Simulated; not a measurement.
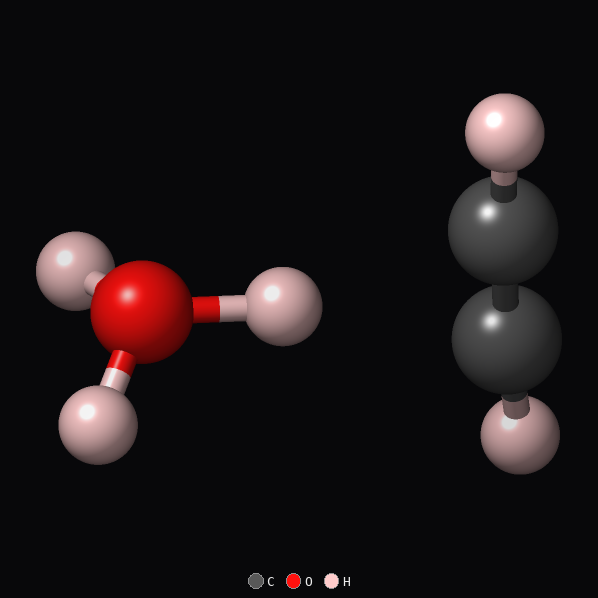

(Drawn from a calculation with the program.)

Ball-and-stick drawing of a structure.

Charge +1, singlet.

Question: What is the molecular formula?

Answer: C2H5O(+), 8 atoms: 2 carbon, 5 hydrogen and 1 oxygen. Judged by distances it falls into 2 fragments: C2H2, H3O.

Question: How many bonds of each kind are drawn?

Answer: 3 O–H, 2 C–H, 1 C–C. Sticks follow a distance rule.

A run of the PBE0-D4/def2-TZVP calculation behind this (8 atoms in its input) needed 23 s on 2 threads of Intel Xeon Platinum 8259CL. The host was shared, so the time is rough. The program was a development build.
